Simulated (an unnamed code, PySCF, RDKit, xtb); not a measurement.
**Solving CH2CuIMg, step by step**

Only the formula CH2CuIMg is given. Aim: find the structure of lowest free energy at 298.15 K, then its properties.

Plan: many cheap relaxations first (GFN2-xTB), then density-functional screening, relaxation at r2SCAN-D4/def2-SVP, vibrations and a final energy. The numbers are computed, not measured.

6 further runs of the same task are left out: 6 set aside as unsound or not needed.

### 1 Possible bonding patterns

All bonding patterns within simple valence rules are listed by program: one Lewis structure each, at most two rings and one unusual centre or charged pair. O–O, O–halogen and N–halogen bonds and N–N–N chains are not drawn. That gives 7 candidates.

```csv
label,SMILES,spin
c108,[CH2+][Mg-]([Cu])[I],singlet
c423,[CH2+][Cu-][Mg][I],singlet
c512,[MgH][C@H]([Cu])I,singlet
c541,[Cu][Mg][CH2]I,singlet
c559,[Cu][CH2][Mg][I],singlet
c589,[MgH][CH+][Cu-][I],singlet
c925,[MgH][Cu-][CH+]I,singlet
```

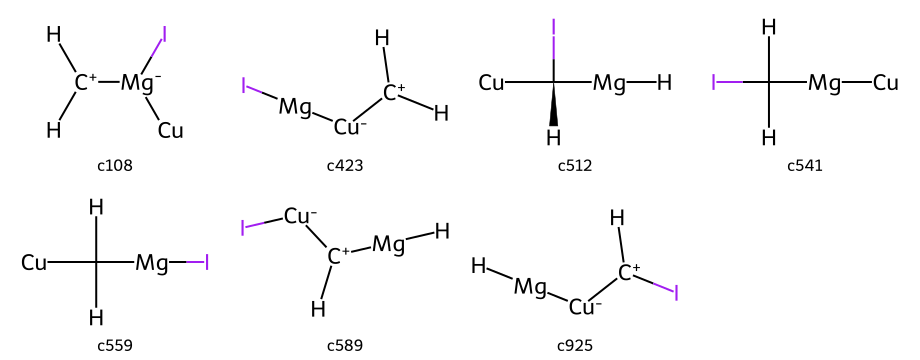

Structural formulas of the candidates.

Candidates are built by distance geometry, with a force field where one applies, in up to four conformers (letters a to d). 6 starts with atoms placed at random are added, to find patterns that the rules miss.

### 2 Cheap relaxation of all starts

All 14 starts are relaxed the same way. One of them, c108a (enumerated, embedded by distance geometry and UFF), in full:

File start.xyz:

```xyz
6
c108a
C     -2.269684     0.243069     0.778028
Cu     0.309164     2.342075    -2.576401
I      1.283011     0.066200     3.030488
Mg    -0.172730     0.705047     0.792456
H     -2.882116     0.471745    -0.116478
H     -2.754548    -0.218777     1.635624
```

Started as:

```console
xtb start.xyz --gfn 2 --opt
```

Output (excerpt; [...] marks lines left out):

```text
* xtb version 6.7.1
[...]
          :  # basis functions                  36          :
[...]
          :  # electrons                        26          :
[...]
          :  Hamiltonian                  GFN2-xTB          :
[...]
          :  net charge                          0          :
          :  unpaired electrons                  0          :
[...]
   *** convergence criteria satisfied after 56 iterations ***
[...]
   *** GEOMETRY OPTIMIZATION CONVERGED AFTER 47 ITERATIONS ***
[...]
   *** convergence criteria satisfied after 3 iterations ***
[...]
         ::                     SUMMARY                     ::
         :::::::::::::::::::::::::::::::::::::::::::::::::::::
         :: total energy             -11.388536467415 Eh    ::
         :: gradient norm              0.000317380924 Eh/a0 ::
         :: HOMO-LUMO gap              2.637645293495 eV    ::
         ::.................................................::
         :: SCC energy               -11.438348599850 Eh    ::
         :: -> isotropic ES            0.050081031549 Eh    ::
         :: -> anisotropic ES          0.003873617159 Eh    ::
         :: -> anisotropic XC         -0.011192039690 Eh    ::
         :: -> dispersion             -0.004037281522 Eh    ::
         :: repulsion energy           0.049812132434 Eh    ::
         :: add. restraining           0.000000000000 Eh    ::
         :: total charge               0.000000000000 e     ::
         :::::::::::::::::::::::::::::::::::::::::::::::::::::
[...]
        13        2.0000           -0.3451704              -9.3926 (HOMO)
        14                         -0.2482388              -6.7549 (LUMO)
[...]
     #   Z          covCN         q      C6AA      α(0)
     1   6 C        3.521    -0.307    28.604     7.883
     2  29 Cu       1.368     0.261   145.173    27.436
     3  53 I        0.787    -0.386   401.019    34.571
     4  12 Mg       2.096     0.393   107.048    24.125
     5   1 H        0.927     0.021     2.725     2.581
     6   1 H        0.929     0.018     2.762     2.599
[...]
     #   Z sym  total        # sym  WBO       # sym  WBO       # sym  WBO
 ---------------------------------------------------------------------------
     1   6 C    3.936 --     5 H    0.965     4 Mg   0.953     6 H    0.953
                             2 Cu   0.890     3 I    0.176
     2  29 Cu   1.081 --     1 C    0.890     4 Mg   0.159
     3  53 I    1.040 --     4 Mg   0.842     1 C    0.176
     4  12 Mg   2.019 --     1 C    0.953     3 I    0.842     2 Cu   0.159
     5   1 H    1.000 --     1 C    0.965
     6   1 H    1.000 --     1 C    0.953
 ---------------------------------------------------------------------------
[...]
molecular dipole:
                 x           y           z       tot (Debye)
 q only:       -1.510       0.462      -0.482
   full:       -2.421       0.562      -0.731       6.585
molecular quadrupole (traceless):
[...]
          | TOTAL ENERGY              -11.388536467415 Eh   |
          | GRADIENT NORM               0.000317380924 Eh/α |
          | HOMO-LUMO GAP               2.637645293495 eV   |
           -------------------------------------------------
[...]
```

### 3 Distinct minima at GFN2-xTB

13 of the 14 relaxations converged; 1 ended on a minimum already found. 12 distinct structures remain:

```csv
label,start,SMILES after,spin,energy (kcal/mol),note
c299,random,[CH2]1[Mg]2[I][Cu]12 ‡,singlet,0.0,
c559a,drawn,[I][Mg]1[CH2][Cu]1 ‡,singlet,15.1,bonds changed
c108a,drawn,[I][Mg]1[CH2][Cu]1 ‡,singlet,15.2,bonds changed
c541a,drawn,[Cu][Mg]1[CH2][I]1 ‡,singlet,25.6,bonds changed
c642,random,[CuH]1[CH]2[I][Mg]12 ‡,singlet,29.0,
c141,random,[CH]1[Mg][CuH][I]1 ‡,singlet,36.3,
c004,random,[CH2][I][Cu][Mg] ‡,singlet,50.6,
c277,random,[CH2][I][Mg][Cu] ‡,singlet,50.7,
c589b,drawn,[CH]1[MgH]2[I][Cu]12 ‡,singlet,52.2,bonds changed
c925a,drawn,[CH]1[Cu][MgH][I]1 ‡,singlet,57.6,bonds changed
c512a,drawn,[Cu][CH]1[MgH][I]1 ‡,singlet,61.6,bonds changed
c522,random,[CuH]1[C]2[IH][Mg]12 ‡,singlet,103.5,
```

‡ marks the bonded skeleton alone, with all bonds drawn single: no Lewis structure was assigned that passes a check against the bond lengths.

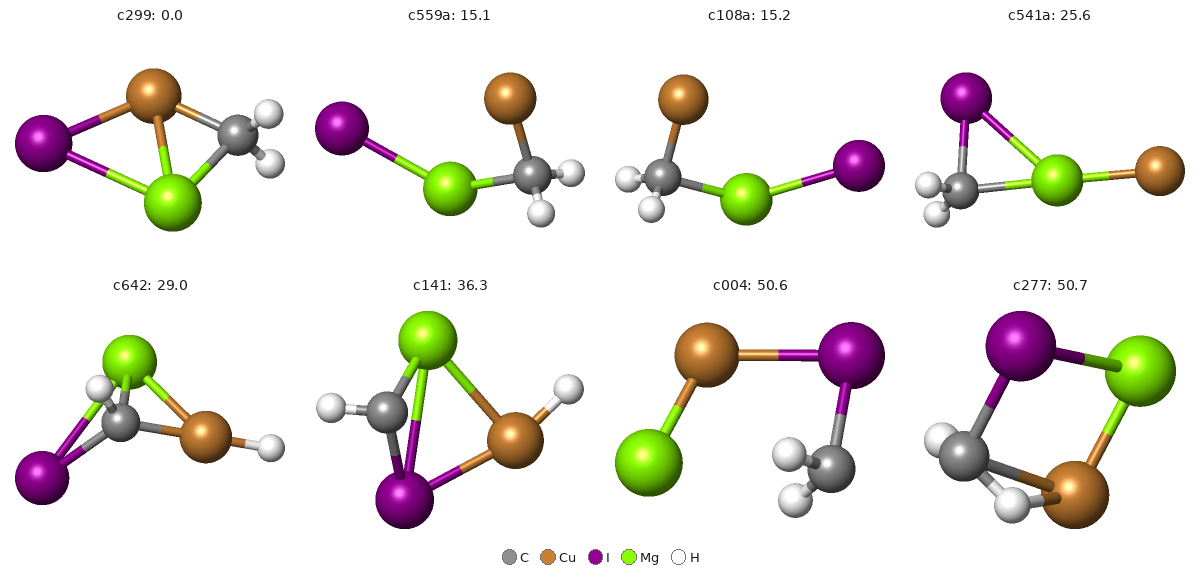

The 8 lowest minima that did not fall apart, with their GFN2-xTB energies in kcal/mol.

### 4 Second filter: single points

A choice of the minima (the low ones first, few conformers of a pattern, up to a cap) and the lowest that fell apart get a single point at r2SCAN-D4/def2-SVP on the tight-binding geometry, and one at HF/STO-3G for comparison. The lowest singlets are also tried as triplets at the same geometry (label ending in t). The first, c299:

File input.yaml:

```yaml
crystal:
  periodic: [false, false, false]
  atoms:
    - {symbol: C, position_ang: [1.286185, 0.371854, -0.802611]}
    - {symbol: Cu, position_ang: [0.917990, 0.739226, 1.099959]}
    - {symbol: I, position_ang: [-1.386500, 0.639490, 2.082314]}
    - {symbol: Mg, position_ang: [-0.806891, 0.076176, -0.826920]}
    - {symbol: H, position_ang: [1.747896, -0.555556, -1.159761]}
    - {symbol: H, position_ang: [1.508050, 1.156821, -1.534151]}
basis:
  gaussian:
    orbitals: def2-SVP
scf:
  lower_state_search: off
hamiltonian:
  xc: {name: r2SCAN}
  dispersion: d4
```

Started as:

```console
dft run input.yaml --threads 1 --pin off --max-ram 2610MiB --events-out events.jsonl --progress --plain --runs-dir runs
```

Output (excerpt; [...] marks lines left out):

```text
Warning: RAYON_NUM_THREADS=1 ignored (pool sized by the plan → 1); use --threads N
Functional definition: r2SCAN
  name "r2SCAN"
[...]
1153 factors; their error is unknown
[...]
mean field -59248.80610019 eV, -2177.3534638989 hartree, gradient 5.9e-6 eV, S^2 0.000000; 0 other end points of the search recorded, 0 dependent functions left out
reference -59248.80611745 eV, -2177.3534645331 hartree; 37, 37 occupied and 62, 62 virtual orbitals, 1153 factors
Total energy: -59248.84167172 eV, -2177.3547711285 hartree
Checks for a lower state left out: stability, starts, cluster_reference, orbital_swaps, neighbouring_geometries, increment
```

Run time: 7.8 s. Hardware: 1 thread of Intel Xeon at 2.50GHz (Skylake/Cascade Lake), shared host; peak memory 0.15 GiB.

Relative energies in kcal/mol, each column from its lowest structure that stays in one piece:

```csv
label,SMILES,spin,GFN2-xTB,HF/STO-3G,r2SCAN-D4/def2-SVP
c559a,[I][Mg]1[CH2][Cu]1 ‡,singlet,15.1,0.0,0.0
c108a,[I][Mg]1[CH2][Cu]1 ‡,singlet,15.2,0.1,0.4
c299,[CH2]1[Mg]2[I][Cu]12 ‡,singlet,0.0,76.8,3.0
c299t,[CH2]1[Mg]2[I][Cu]12 ‡,triplet,–,–,23.1
c541a,[Cu][Mg]1[CH2][I]1 ‡,singlet,25.6,–,27.1
c559at,[I][Mg]1[CH2][Cu]1 ‡,triplet,–,–,42.3
c642,[CuH]1[CH]2[I][Mg]12 ‡,singlet,29.0,130.8,66.0
c141,[CH]1[Mg][CuH][I]1 ‡,singlet,36.3,183.6,86.4
```

‡ marks the bonded skeleton alone, with all bonds drawn single: no Lewis structure was assigned that passes a check against the bond lengths.

### 5 Relaxing the best candidates

3 candidates are relaxed at r2SCAN-D4/def2-SVP (chosen among the lowest in one piece). The first, c559a:

File input.yaml:

```yaml
crystal:
  periodic: [false, false, false]
  atoms:
    - symbol: C
      position_ang: [-0.444136, 1.328781, 0.648677]
    - symbol: Cu
      position_ang: [-2.033088, 1.814711, 1.590647]
    - symbol: I
      position_ang: [-3.268421, -2.058623, 0.363528]
    - symbol: Mg
      position_ang: [-1.065963, -0.548309, 0.063840]
    - symbol: H
      position_ang: [0.453424, 1.259455, 1.251728]
    - symbol: H
      position_ang: [-0.210615, 1.936977, -0.216878]
basis:
  gaussian:
    orbitals: def2-SVP
hamiltonian:
  xc: r2scan
  dispersion: d4
scf:
  lower_state_search: off
relax:
  f_tol: 0.003
```

Started as:

```console
dft run input.yaml --threads 1 --pin off --max-ram 2610MiB --events-out events.jsonl --progress --plain --runs-dir runs
```

Output (excerpt; [...] marks lines left out):

```text
Warning: RAYON_NUM_THREADS=1 ignored (pool sized by the plan → 1); use --threads N
[...]
Functional definition: r2SCAN
  name "r2SCAN"
[...]
1153 factors; their error is unknown
[...]
mean field -59248.93678963 eV, -2177.3582666472 hartree, gradient 4.2e-6 eV, S^2 0.000000; 0 other end points of the search recorded, 0 dependent functions left out
[...]
reference -59248.93680626 eV, -2177.3582672582 hartree; 37, 37 occupied and 62, 62 virtual orbitals, 1153 factors
relax step   1: F+E_penalty+E_count = -59248.96991405 eV  Δ(F+E_penalty+E_count) = +0.000e0 eV  max|allowed force component| = 9.690e-1 eV/Å  Δτ_max = 0.0000 Å  (20 SCF iters, accepted)
[...]
relax step   7: F+E_penalty+E_count = -59249.34951955 eV  Δ(F+E_penalty+E_count) = -2.759e-4 eV  max|allowed force component| = 1.127e-2 eV/Å  Δτ_max = 0.0116 Å  (22 SCF iters, accepted)
[...]
relax step   8: F+E_penalty+E_count = -59249.34953291 eV  Δ(F+E_penalty+E_count) = -1.336e-5 eV  max|allowed force component| = 1.617e-3 eV/Å  Δτ_max = 0.0017 Å  (14 SCF iters, accepted)
Total energy: -59249.34954923 eV, -2177.3734352827 hartree
Atom 0 at    -0.402648     1.269888     0.602748 Å, force    -0.001133     0.001617     0.001260 eV/Å
Atom 1 at    -1.721093     2.131682     1.595981 Å, force     0.000432    -0.000339    -0.000350 eV/Å
Atom 2 at    -3.103556    -2.471184     0.098538 Å, force    -0.000384    -0.000635    -0.000119 eV/Å
Atom 3 at    -1.603615    -0.389804     0.380295 Å, force    -0.000241    -0.000476    -0.000109 eV/Å
Atom 4 at     0.476102     1.244203     1.275431 Å, force     0.000971    -0.000402     0.000347 eV/Å
Atom 5 at    -0.213988     1.948207    -0.251450 Å, force     0.000355     0.000235    -0.001029 eV/Å
Dipole moment:     0.094891     0.698183     0.279026 e Å
Checks for a lower state left out: stability, starts, cluster_reference, orbital_swaps, neighbouring_geometries, increment
```

Wall time 78 s (1 thread of Intel Xeon at 2.50GHz (Skylake/Cascade Lake), shared host); peak memory 0.16 GiB.

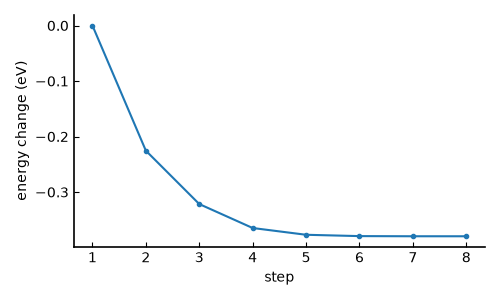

Energy along the run, all evaluated steps.

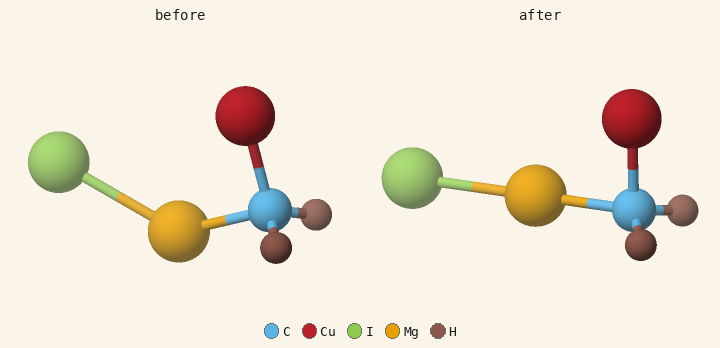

Before and after, at one scale.

After the run. Bond lengths: C1–Cu2 1.862 Å, C1–Mg4 2.061 Å, Cu2–Mg4 2.802 Å, I3–Mg4 2.581 Å, C1–H5 1.107 Å, C1–H6 1.107 Å. Angles: C1–Cu2–Mg4 47.3°, Cu2–C1–Mg4 91.0°, C1–Mg4–Cu2 41.6°, C1–Mg4–I3 179.9°, Cu2–Mg4–I3 138.5°, Cu2–C1–H5 104.4°, Cu2–C1–H6 104.4°, Mg4–C1–H5 120.6°, Mg4–C1–H6 120.6°, H5–C1–H6 110.4°.

### 6 Ranking at r2SCAN-D4/def2-SVP

```csv
label,spin,r2SCAN-D4/def2-SVP (kcal/mol),"r2SCAN-D4/def2-SVP, relaxed (kcal/mol)",time,note
c108a,singlet,0.4,0.0,78 s,same minimum as c559a
c559a,singlet,0.0,0.0,78 s,
c299,singlet,3.0,7.9,70 s,
```

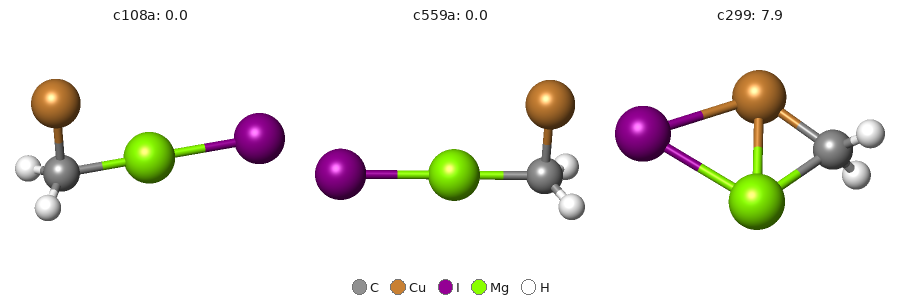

The relaxed structures, with energies at r2SCAN-D4/def2-SVP in kcal/mol.

### 7 Harmonic analysis of the finalists

The lowest few in one piece go on as finalists. Harmonic vibrations at r2SCAN-D4/def2-SVP test each finalist and give the zero-point energy and the thermal terms. The first, c559a:

File input.yaml:

```yaml
crystal:
  periodic: [false, false, false]
  atoms:
    - {symbol: C, position_ang: [-0.402648, 1.269888, 0.602748]}
    - {symbol: Cu, position_ang: [-1.721093, 2.131682, 1.595981]}
    - {symbol: I, position_ang: [-3.103556, -2.471184, 0.098538]}
    - {symbol: Mg, position_ang: [-1.603615, -0.389804, 0.380295]}
    - {symbol: H, position_ang: [0.476102, 1.244203, 1.275431]}
    - {symbol: H, position_ang: [-0.213988, 1.948207, -0.251450]}
basis:
  gaussian: {orbitals: def2-SVP}
hamiltonian: {xc: {name: r2SCAN}, dispersion: d4}
scf: {lower_state_search: off}
phonons: {}
```

Started as:

```console
dft run input.yaml --threads 1 --pin off --max-ram 2610MiB --events-out events.jsonl --progress --plain --runs-dir runs
```

Output (excerpt; [...] marks lines left out):

```text
Warning: RAYON_NUM_THREADS=1 ignored (pool sized by the plan → 1); use --threads N
Functional definition: r2SCAN
  name "r2SCAN"
[...]
1153 factors; their error is unknown
[...]
mean field -59249.31875542 eV, -2177.3723036312 hartree, gradient 4.7e-6 eV, S^2 0.000000; 0 other end points of the search recorded, 0 dependent functions left out
[...]
reference -59249.31877174 eV, -2177.3723042307 hartree; 37, 37 occupied and 62, 62 virtual orbitals, 1153 factors
[...]
1153 factors; their error is unknown
[...]
mean field -59249.31871569 eV, -2177.3723021709 hartree, gradient 3.0e-6 eV, S^2 0.000000; 0 other end points of the search recorded, 0 dependent functions left out
[...]
reference -59249.31873202 eV, -2177.3723027709 hartree; 37, 37 occupied and 62, 62 virtual orbitals, 1153 factors
[...]
1153 factors; their error is unknown
[...]
reference -59249.31872933 eV, -2177.3723026722 hartree; 37, 37 occupied and 62, 62 virtual orbitals, 1153 factors
Total energy: -59249.34955511 eV, -2177.3734354986 hartree
Atom 0 at    -0.402648     1.269888     0.602748 Å, force    -0.001366     0.001326     0.001229 eV/Å
Atom 1 at    -1.721093     2.131682     1.595981 Å, force     0.000559    -0.000165    -0.000329 eV/Å
Atom 2 at    -3.103556    -2.471184     0.098538 Å, force    -0.000247    -0.000601    -0.000166 eV/Å
Atom 3 at    -1.603615    -0.389804     0.380295 Å, force    -0.000244    -0.000398    -0.000073 eV/Å
Atom 4 at     0.476102     1.244203     1.275431 Å, force     0.000955    -0.000393     0.000347 eV/Å
Atom 5 at    -0.213988     1.948207    -0.251450 Å, force     0.000343     0.000231    -0.001008 eV/Å
Dipole moment:     0.094893     0.698184     0.279027 e Å
Vibrations: 49.42 103.79 126.62 262.35 491.76 557.78 608.27 655.71 681.13 1283.40 3022.00 3113.00 cm⁻¹, zero-point energy 0.679138 eV
Checks for a lower state left out: stability, starts, cluster_reference, orbital_swaps, neighbouring_geometries, increment
```

It took 3 min on 1 thread of Intel Xeon at 2.50GHz (Skylake/Cascade Lake), shared host; peak memory 0.15 GiB.

### 8 Thermal terms of the finalists

At 298.15 K and 1 atm, ideal gas, rigid rotor and harmonic oscillator:

```csv
label,SMILES,spin,point group,lowest mode (cm⁻¹),zero-point (kcal/mol),G − E (kcal/mol)
c559a,[I][Mg]1[CH2][Cu]1 ‡,singlet,Cs,49,15.7,-5.7
c299,[CH2]1[Mg]2[I][Cu]12 ‡,singlet,Cs,86,15.6,-5.1
```

‡ marks the bonded skeleton alone, with all bonds drawn single: no Lewis structure was assigned that passes a check against the bond lengths.

### 9 Energies at the top level

Each finalist gets a single point at CCSD(T)/def2-SVP + MP2/def2-TZVPP - MP2/def2-SVP.

c559a, CCSD(T)/def2-SVP:

Edit input.yaml of step 7 so:

```diff
@@ -11,4 +11,3 @@
   gaussian: {orbitals: def2-SVP}
-hamiltonian: {xc: {name: r2SCAN}, dispersion: d4}
-scf: {lower_state_search: off}
-phonons: {}
+total_charge: 0
+correlation: {method: ccsd_t, frozen_orbitals: {C: 1, I: 4, Mg: 1, Cu: 5, H: 0}}
```

Started as:

```console
dft run input.yaml --threads 1 --pin off --max-ram 2610MiB --events-out events.jsonl --progress --plain --runs-dir runs
```

Output (excerpt; [...] marks lines left out):

```text
Warning: RAYON_NUM_THREADS=1 ignored (pool sized by the plan → 1); use --threads N
Functional definition: HF
  name "HF"
[...]
1078 factors; integrals over basis functions are off by at most 9.2e-4 eV
[...]
mean field -59155.53407423 eV, -2173.9257801667 hartree, gradient 2.8e-6 eV, S^2 0.000000; 1 other end points of the search recorded, 0 dependent functions left out
11 core orbitals not correlated: weight in the atoms' cores, before any rotation towards them, 1.000 or more for the frozen orbitals, at most 0.000 for the correlated occupied ones
reference -59155.53407423 eV, -2173.9257801667 hartree; 26, 26 occupied and 62, 62 virtual orbitals, 1078 factors
second order -19.27379659 eV of doubles, -0.00000000 eV of singles
cycle   1  -17.38779911 eV  change     1.9e0 eV  update   2.0e-1
[...]
cycle  15  -18.51385586 eV  change    5.5e-5 eV  update   5.3e-5
perturbative correction -0.81160491 eV, -0.0298259303 hartree
Total energy: -59174.85953499 eV, -2174.6359777506 hartree
```

Run time: 45 s. Hardware: 1 thread of Intel Xeon at 2.50GHz (Skylake/Cascade Lake), shared host; peak memory 0.42 GiB.

### 10 c559a at MP2/def2-TZVPP

File input.yaml:

```yaml
crystal:
  periodic: [false, false, false]
  atoms:
    - symbol: C
      position_ang: [-0.402648, 1.269888, 0.602748]
    - symbol: Cu
      position_ang: [-1.721093, 2.131682, 1.595981]
    - symbol: I
      position_ang: [-3.103556, -2.471184, 0.098538]
    - symbol: Mg
      position_ang: [-1.603615, -0.389804, 0.380295]
    - symbol: H
      position_ang: [0.476102, 1.244203, 1.275431]
    - symbol: H
      position_ang: [-0.213988, 1.948207, -0.251450]
basis:
  gaussian: {orbitals: def2-TZVPP}
correlation: {method: mp2, frozen_orbitals: {C: 1, I: 4, Mg: 1, Cu: 5, H: 0}}
```

Started as:

```console
dft run input.yaml --threads 1 --pin off --max-ram 2610MiB --events-out events.jsonl --progress --plain --runs-dir runs
```

Output:

```text
Warning: RAYON_NUM_THREADS=1 ignored (pool sized by the plan → 1); use --threads N
Functional definition: HF
  name "HF"
  exchange = exact_x
  correlation = 0
1558 factors; integrals over basis functions are off by at most 8.1e-4 eV
mean field evaluation 1: about -59159.8906 eV, gradient 6.6e1 eV
mean field evaluation 2: about -59159.9701 eV, gradient 6.6e1 eV
mean field evaluation 4: about -59165.0338 eV, gradient 6.3e0 eV
mean field evaluation 8: about -59165.2015 eV, gradient 8.3e-1 eV
mean field evaluation 16: about -59165.2089 eV, gradient 1.3e-6 eV
mean field -59165.20893683 eV, -2174.2813248094 hartree, gradient 1.3e-6 eV, S^2 0.000000; 1 other end points of the search recorded, 0 dependent functions left out
11 core orbitals not correlated: weight in the atoms' cores, before any rotation towards them, 1.000 or more for the frozen orbitals, at most 0.000 for the correlated occupied ones
reference -59165.20893683 eV, -2174.2813248094 hartree; 26, 26 occupied and 168, 168 virtual orbitals, 1558 factors
second order -47.79111615 eV of doubles, -0.00000000 eV of singles
Total energy: -59213.00005298 eV, -2176.0376159341 hartree
```

Run time: 38 s. Hardware: 1 thread of Intel Xeon at 2.50GHz (Skylake/Cascade Lake), shared host; peak memory 0.49 GiB.

### 11 c299 at CCSD(T)/def2-SVP

File input.yaml:

```yaml
crystal:
  periodic: [false, false, false]
  atoms:
    - {symbol: C, position_ang: [1.268732, 0.359438, -0.851211]}
    - {symbol: Cu, position_ang: [0.973618, 0.725679, 0.997971]}
    - {symbol: I, position_ang: [-1.501036, 0.610380, 2.030784]}
    - {symbol: Mg, position_ang: [-0.824118, 0.120522, -0.619382]}
    - {symbol: H, position_ang: [1.795146, -0.562617, -1.158473]}
    - {symbol: H, position_ang: [1.554388, 1.174609, -1.540859]}
basis:
  gaussian:
    orbitals: def2-SVP
correlation:
  method: ccsd_t
  frozen_orbitals: {C: 1, I: 4, Mg: 1, Cu: 5, H: 0}
```

Started as:

```console
dft run input.yaml --threads 1 --pin off --max-ram 2610MiB --events-out events.jsonl --progress --plain --runs-dir runs
```

Output (excerpt; [...] marks lines left out):

```text
Warning: RAYON_NUM_THREADS=1 ignored (pool sized by the plan → 1); use --threads N
Functional definition: HF
  name "HF"
[...]
1079 factors; integrals over basis functions are off by at most 8.0e-4 eV
[...]
mean field -59154.95026725 eV, -2173.9043256562 hartree, gradient 1.8e-6 eV, S^2 0.000000; 1 other end points of the search recorded, 0 dependent functions left out; unrestricted orbitals would lower it
11 core orbitals not correlated: weight in the atoms' cores, before any rotation towards them, 1.000 or more for the frozen orbitals, at most 0.000 for the correlated occupied ones
reference -59154.95026725 eV, -2173.9043256562 hartree; 26, 26 occupied and 62, 62 virtual orbitals, 1079 factors
second order -19.46882993 eV of doubles, -0.00000000 eV of singles
cycle   1  -17.51747240 eV  change     2.0e0 eV  update   2.1e-1
[...]
cycle  16  -18.69541682 eV  change    3.8e-6 eV  update   3.1e-5
perturbative correction -0.85413289 eV, -0.0313888047 hartree
Total energy: -59174.49981696 eV, -2174.6227583567 hartree
```

Run time: 90 s. Hardware: 1 thread of Intel Xeon at 2.50GHz (Skylake/Cascade Lake), shared host; peak memory 0.53 GiB.

For c299 the log finds that unrestricted Hartree-Fock orbitals lie lower, a sign to watch the closed-shell reference there.

(Continued in part 2 of 2.)
